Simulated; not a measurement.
# Ba on the Os(0001) surface

Ba atoms on one face of an Os(0001) slab of four planes, one for every four atoms of the outermost plane. The atoms were relaxed with RPBE. Deeper planes are drawn paler.

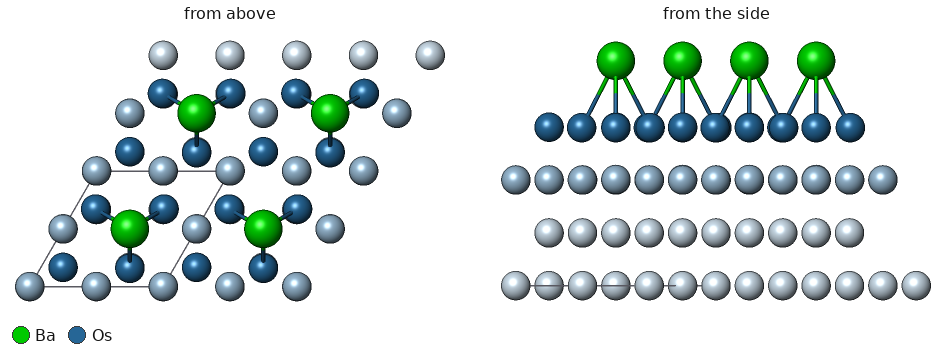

Each Ba sits in a hollow between three atoms, 2.74 Å above the outermost plane of Os, with Ba–Os distances of 3.19 Å. An atom of the second plane lies straight below, which makes it the hcp hollow. Whether another site would be lower in energy isn't told by this run.

Measured cost: 9.8 min on 4 threads of Intel Xeon 6975P-C (Granite Rapids), shared host (relaxation of atoms and DOS, RPBE, BaOs16, 17 atoms, k-mesh 7×7×1, cutoff 420 eV).
